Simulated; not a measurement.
**Geometry relaxation of GeH2Cl (charge +1)**

GeH2Cl, charge +1, computed with B3LYP/def2-SVP, RKS.

The geometry comes from this level: PBE0-D4/def2-TZVP. Figures and captions count atoms from 1; the log counts them from 0 in places.

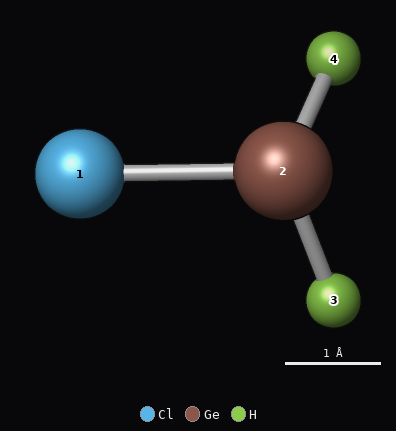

Figure 1. The input geometry (ball-and-stick view, seen on its broad side; atoms are numbered from 1 in the order of the input). Sticks mark near contacts. Bond lengths as drawn: Cl–Ge 2.16 Å and Ge–H 1.55 Å.

### The input
```yaml
crystal:
  periodic: [false, false, false]
  atoms:
    - symbol: Cl
      position_ang: [-1.562900, 0.305200, 0.993500]
    - symbol: Ge
      position_ang: [0.106700, -0.451100, -0.141600]
    - symbol: H
      position_ang: [0.072700, 0.259600, -1.514200]
    - symbol: H
      position_ang: [1.383400, -0.113700, 0.662300]
basis:
  gaussian:
    orbitals: def2-SVP
total_charge: 1
hamiltonian:
  xc: {name: B3LYP}
relax: {}
```

Command:
```bash
dft run input.yaml --threads 1 --pin off --max-ram 3480MiB --events-out events.jsonl --progress --plain --runs-dir runs
```

### The program's output
```
The last accepted step is kept in runs//last_step.txt (removed where the run ends without a failure and the disk answers)
Functional definition: B3LYP
  name "B3LYP"
  parameter a0 = 0.2
  parameter ax = 0.72
  parameter ac = 0.81
  exchange = (1 - a0 - ax)*slater_x + ax*b88_x + a0*exact_x
  correlation = (1 - ac)*vwn_rpa_c + ac*lyp_c
622 factors; integrals over basis functions are off by at most 1.7e-4 eV
mean field evaluation 1: about -69051.2712 eV, gradient 3.6e1 eV
mean field evaluation 2: about -69022.9123 eV, gradient 9.2e1 eV
mean field evaluation 4: about -69054.9125 eV, gradient 3.7e0 eV
mean field evaluation 8: about -69054.9611 eV, gradient 7.1e-2 eV
mean field -69054.96110585 eV, -2537.7230135062 hartree, gradient 2.5e-5 eV, S^2 0.000000; 0 other end points of the search recorded, 0 dependent functions left out
the calculation of the forces begins
reference -69054.96129015 eV, -2537.7230202793 hartree; 25, 25 occupied and 35, 35 virtual orbitals, 622 factors
relax step   1: F+E_penalty+E_count = -69054.96110585 eV  Δ(F+E_penalty+E_count) = +0.000e0 eV  max|allowed force component| = 2.922e0 eV/Å  Δτ_max = 0.0000 Å  (26 SCF iters, accepted)
these checks for a lower state are left out or cut short: starts, cluster_reference, orbital_swaps, neighbouring_geometries, increment
622 factors; integrals over basis functions are off by at most 2.0e-4 eV
mean field evaluation 16: about -69055.4187 eV, gradient 9.2e0 eV
mean field -69055.58550857 eV, -2537.7459598829 hartree, gradient 1.1e-5 eV, S^2 0.000000; 0 other end points of the search recorded, 0 dependent functions left out
the calculation of the forces begins
reference -69055.58569277 eV, -2537.7459666521 hartree; 25, 25 occupied and 35, 35 virtual orbitals, 622 factors
relax step   2: F+E_penalty+E_count = -69055.58550857 eV  Δ(F+E_penalty+E_count) = -6.244e-1 eV  max|allowed force component| = 1.704e0 eV/Å  Δτ_max = 0.1978 Å  (29 SCF iters, accepted)
these checks for a lower state are left out or cut short: starts, cluster_reference, orbital_swaps, neighbouring_geometries, increment
622 factors; integrals over basis functions are off by at most 2.4e-4 eV
mean field -69055.82751173 eV, -2537.7548533351 hartree, gradient 1.2e-5 eV, S^2 0.000000; 0 other end points of the search recorded, 0 dependent functions left out
the calculation of the forces begins
reference -69055.82769548 eV, -2537.7548600879 hartree; 25, 25 occupied and 35, 35 virtual orbitals, 622 factors
relax step   3: F+E_penalty+E_count = -69055.82751173 eV  Δ(F+E_penalty+E_count) = -2.420e-1 eV  max|allowed force component| = 5.010e-1 eV/Å  Δτ_max = 0.1958 Å  (27 SCF iters, accepted)
these checks for a lower state are left out or cut short: starts, cluster_reference, orbital_swaps, neighbouring_geometries, increment
622 factors; integrals over basis functions are off by at most 2.4e-4 eV
mean field evaluation 32: about -69055.8487 eV, gradient 6.2e-2 eV
mean field -69055.84869028 eV, -2537.7556316323 hartree, gradient 9.3e-6 eV, S^2 0.000000; 0 other end points of the search recorded, 0 dependent functions left out
the calculation of the forces begins
reference -69055.84887377 eV, -2537.7556383755 hartree; 25, 25 occupied and 35, 35 virtual orbitals, 622 factors
relax step   4: F+E_penalty+E_count = -69055.84869028 eV  Δ(F+E_penalty+E_count) = -2.118e-2 eV  max|allowed force component| = 2.874e-1 eV/Å  Δτ_max = 0.0465 Å  (28 SCF iters, accepted)
these checks for a lower state are left out or cut short: starts, cluster_reference, orbital_swaps, neighbouring_geometries, increment
622 factors; integrals over basis functions are off by at most 2.4e-4 eV
mean field -69055.85374493 eV, -2537.7558173873 hartree, gradient 8.8e-6 eV, S^2 0.000000; 0 other end points of the search recorded, 0 dependent functions left out
the calculation of the forces begins
reference -69055.85392816 eV, -2537.7558241210 hartree; 25, 25 occupied and 35, 35 virtual orbitals, 622 factors
relax step   5: F+E_penalty+E_count = -69055.85374493 eV  Δ(F+E_penalty+E_count) = -5.055e-3 eV  max|allowed force component| = 1.818e-2 eV/Å  Δτ_max = 0.0178 Å  (28 SCF iters, accepted)
these checks for a lower state are left out or cut short: starts, cluster_reference, orbital_swaps, neighbouring_geometries, increment
622 factors; integrals over basis functions are off by at most 2.4e-4 eV
mean field -69055.85383559 eV, -2537.7558207191 hartree, gradient 3.2e-5 eV, S^2 0.000000; 0 other end points of the search recorded, 0 dependent functions left out
the calculation of the forces begins
reference -69055.85401883 eV, -2537.7558274528 hartree; 25, 25 occupied and 35, 35 virtual orbitals, 622 factors
relax step   6: F+E_penalty+E_count = -69055.85383559 eV  Δ(F+E_penalty+E_count) = -9.066e-5 eV  max|allowed force component| = 1.900e-2 eV/Å  Δτ_max = 0.0032 Å  (20 SCF iters, accepted)
these checks for a lower state are left out or cut short: starts, cluster_reference, orbital_swaps, neighbouring_geometries, increment
622 factors; integrals over basis functions are off by at most 2.4e-4 eV
mean field -69055.85384825 eV, -2537.7558211841 hartree, gradient 3.3e-5 eV, S^2 0.000000; 0 other end points of the search recorded, 0 dependent functions left out
the calculation of the forces begins
reference -69055.85403149 eV, -2537.7558279183 hartree; 25, 25 occupied and 35, 35 virtual orbitals, 622 factors
relax step   7: F+E_penalty+E_count = -69055.85384825 eV  Δ(F+E_penalty+E_count) = -1.265e-5 eV  max|allowed force component| = 4.096e-4 eV/Å  Δτ_max = 0.0010 Å  (19 SCF iters, accepted)
622 factors; integrals over basis functions are off by at most 2.4e-4 eV
mean field evaluation 64: about -69055.8538 eV, gradient 2.1e-3 eV
```

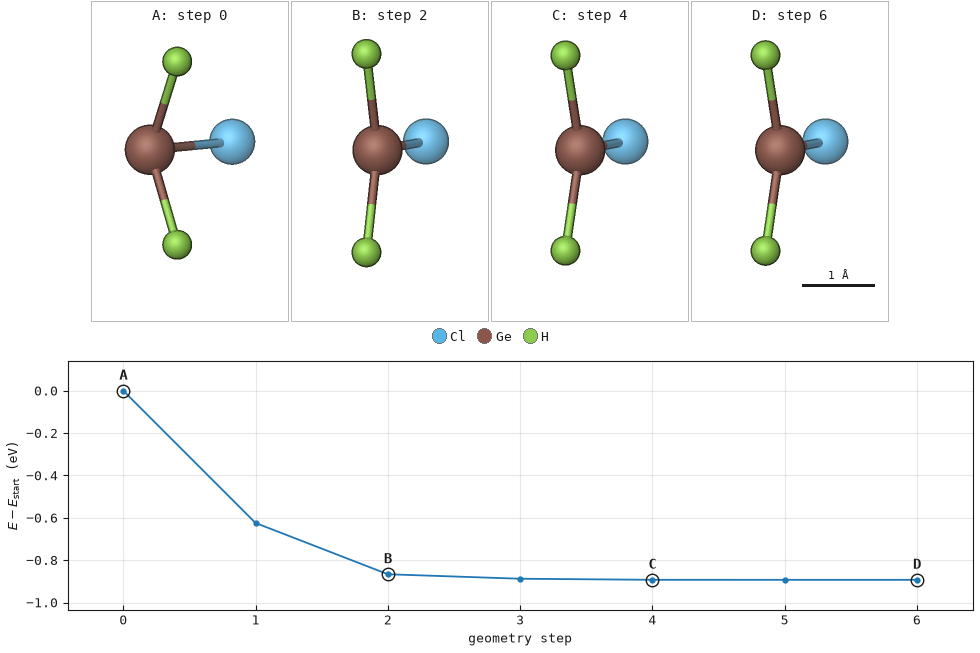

Figure 2. Frames of the relaxation (ball-and-stick view, seen at an oblique angle) above the curves, on which the letters mark them (the first geometry is step 0 here and step 1 in the log).

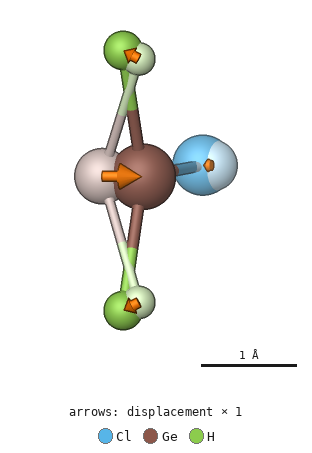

Figure 3. Start (faint) and end (solid) with the displacements as orange arrows, at true length (ball-and-stick view, seen at an oblique angle). The two geometries are laid on each other by the best rigid fit. The largest move after the best rigid fit is that of Ge2, 0.44 Å. By element the largest moves are Ge 0.44 Å, H 0.19 Å, Cl 0.11 Å. Among the contacts that change: Cl1–Ge2 2.156 → 2.074 Å, Ge2–H3 1.546 → 1.529 Å. Among the angles that change: H3–Ge2–H4 112.3° → 127.7°, Cl1–Ge2–H3 106.8° → 116.2°. Over 6 geometry steps the energy falls by 0.893 eV. The largest force component goes from 2.9 to 0.00041 eV/Å. (Atoms are counted from 1 in the order of the input.)

```
mean field -69055.85384825 eV, -2537.7558211841 hartree, gradient 3.3e-5 eV, S^2 0.000000; 1 other end points of the search recorded, 0 dependent functions left out
the calculation of the forces begins
reference -69055.85403149 eV, -2537.7558279183 hartree; 25, 25 occupied and 35, 35 virtual orbitals, 622 factors
Total energy: -69055.85403149 eV, -2537.7558279183 hartree
Atom 0 at    -1.597163     0.200168     0.996128 Å, force     0.000410    -0.000053    -0.000242 eV/Å
Atom 1 at     0.153044    -0.019186    -0.095467 Å, force    -0.000370     0.000047     0.000213 eV/Å
Atom 2 at     0.021756     0.108944    -1.613145 Å, force    -0.000092     0.000025    -0.000122 eV/Å
Atom 3 at     1.422263    -0.289927     0.712484 Å, force     0.000052    -0.000019     0.000151 eV/Å
Dipole moment:     0.523344    -0.065591    -0.326406 e Å
```

### Trajectory as extended XYZ (Å, eV, eV/Å), 7 frames, from step=1 to step=7
```
4
Properties=species:S:1:pos:R:3:forces:R:3 step=1 energy=-69054.96111
Cl   -1.5629    0.3052    0.9935    0.6500  -0.9699  -0.5577
Ge    0.1067   -0.4511   -0.1416   -0.4880   2.9220   0.7937
H     0.0727    0.2596   -1.5142   -0.2872  -0.9176  -0.4600
H     1.3834   -0.1137    0.6623    0.1252  -1.0346   0.2240
4
Properties=species:S:1:pos:R:3:forces:R:3 step=2 energy=-69055.58551
Cl   -1.5927    0.2586    1.0034    0.3122  -0.4774  -0.2699
Ge    0.1153   -0.2555   -0.1133    0.1198   1.7041   0.2200
H     0.0427    0.1966   -1.6007   -0.1170  -0.6416   0.1894
H     1.4345   -0.1998    0.7105   -0.3150  -0.5851  -0.1395
4
Properties=species:S:1:pos:R:3:forces:R:3 step=3 energy=-69055.82751
Cl   -1.6074    0.2122    1.0044   -0.0195  -0.0691  -0.0001
Ge    0.1325   -0.0618   -0.0904    0.5010   0.2660  -0.2558
H     0.0272    0.1271   -1.6363   -0.0177  -0.1620   0.4982
H     1.4476   -0.2775    0.7223   -0.4638  -0.0350  -0.2423
4
Properties=species:S:1:pos:R:3:forces:R:3 step=4 energy=-69055.84869
Cl   -1.6028    0.2007    0.9996    0.0370  -0.0044  -0.0230
Ge    0.1492   -0.0185   -0.0931    0.1829  -0.0241  -0.1142
H     0.0191    0.1104   -1.6283    0.0218  -0.0233   0.2874
H     1.4343   -0.2926    0.7218   -0.2417   0.0518  -0.1502
4
Properties=species:S:1:pos:R:3:forces:R:3 step=5 energy=-69055.85375
Cl   -1.5992    0.2005    0.9974   -0.0012  -0.0003   0.0007
Ge    0.1506   -0.0191   -0.0940    0.0182  -0.0005  -0.0110
H     0.0256    0.1083   -1.6118   -0.0161   0.0026  -0.0075
H     1.4229   -0.2896    0.7084   -0.0008  -0.0018   0.0179
4
Properties=species:S:1:pos:R:3:forces:R:3 step=6 energy=-69055.85384
Cl   -1.5974    0.2002    0.9963   -0.0111   0.0016   0.0070
Ge    0.1522   -0.0189   -0.0949    0.0190  -0.0033  -0.0120
H     0.0227    0.1087   -1.6130   -0.0038   0.0008   0.0028
H     1.4225   -0.2900    0.7116   -0.0041   0.0009   0.0023
4
Properties=species:S:1:pos:R:3:forces:R:3 step=7 energy=-69055.85385
Cl   -1.5972    0.2002    0.9961    0.0004  -0.0001  -0.0002
Ge    0.1530   -0.0192   -0.0955   -0.0004   0.0000   0.0002
H     0.0218    0.1089   -1.6131   -0.0001   0.0000  -0.0001
H     1.4223   -0.2899    0.7125    0.0001   0.0000   0.0002
```

### Results in brief

```tsv
quantity	value
outcome	converged
total energy	−2537.755828 hartree
basis functions	60
largest force	0.000 eV/Å
SCF solution under orbital rotations	stable
hardware	1 thread of AMD EPYC (Zen 3), 32 GiB of memory available, shared host
wall time	21 s
peak memory	0.13 GiB
```
